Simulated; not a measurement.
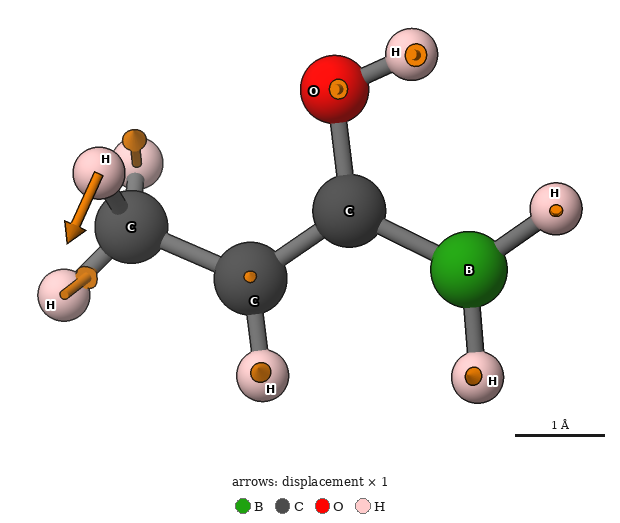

A relaxation of C3H7BO. The starting structure is drawn; orange arrows show the displacements, at their true length. The two geometries are superimposed by the best rigid fit.

Style: ball-and-stick. Shown at a tilt.

The start comes from PBE-D4/def2-SVP.

Computed with an electronic-structure code, RKS PBE0-D4/def2-TZVP.

The input:
```yaml
crystal:
  periodic: [false, false, false]
  atoms:
    - {symbol: B, position_ang: [-0.758904, 1.620610, 1.017615]}
    - {symbol: C, position_ang: [-0.414449, 0.248057, 0.429728]}
    - {symbol: O, position_ang: [-1.072314, -0.900736, 0.804325]}
    - {symbol: C, position_ang: [0.586290, 0.116188, -0.505231]}
    - {symbol: C, position_ang: [0.976489, -1.190798, -1.110184]}
    - {symbol: H, position_ang: [-0.152188, 2.607273, 0.652119]}
    - {symbol: H, position_ang: [-1.643224, 1.727686, 1.855397]}
    - {symbol: H, position_ang: [-1.746115, -0.644079, 1.460231]}
    - {symbol: H, position_ang: [1.110023, 1.037346, -0.801071]}
    - {symbol: H, position_ang: [0.095291, -1.685882, -1.574471]}
    - {symbol: H, position_ang: [1.773578, -1.091804, -1.869972]}
    - {symbol: H, position_ang: [1.322425, -1.899060, -0.324386]}
basis:
  gaussian: {orbitals: def2-TZVP}
hamiltonian: {xc: pbe0, dispersion: d4}
relax: {f_tol: 0.005, max_steps: 150}
```

Launched with:
```bash
dft run in.yaml --threads 4 --pin off --events-out ev --progress --plain --max-ram 10444MiB
```

Which element moves most?

Answer. Hydrogen: up to 0.89 Å, against 0.29 Å for oxygen.

Describe the change and its energy.

Answer. H12 moves most after the best rigid fit: 0.89 Å. Largest moves by element: H 0.89 Å, O 0.29 Å, C 0.13 Å, B 0.04 Å. Near-neighbour distances that change, for instance: C2–C4 1.376 → 1.351 Å, C5–H10 1.112 → 1.089 Å, B1–H7 1.223 → 1.202 Å, B1–H6 1.215 → 1.194 Å. Among the angles between lasting bonds that change: H10–C5–H12 104.9° → 108.8°, C2–C4–C5 123.3° → 125.8°, C4–C5–H11 112.9° → 110.6°. Among other motions, groups turn about C4–C5 by about 55°. Over 28 accepted moves (32 points after the start) the energy falls by 0.078 eV. Largest force component: 0.76 eV/Å at the start, 0.002 eV/Å at the end. The line search rejected the trial steps at points 14, 15, 23, 31 of the run, counted from 0. The forces were under the threshold at step 6 (counted from 0), but the run went on from there.

Cost: the PBE0-D4/def2-TZVP relaxation behind this (12 atoms in its input) needed 96 s (wall time) on 4 threads of Arm Neoverse V1. The host was shared with other jobs. The program was a development build.
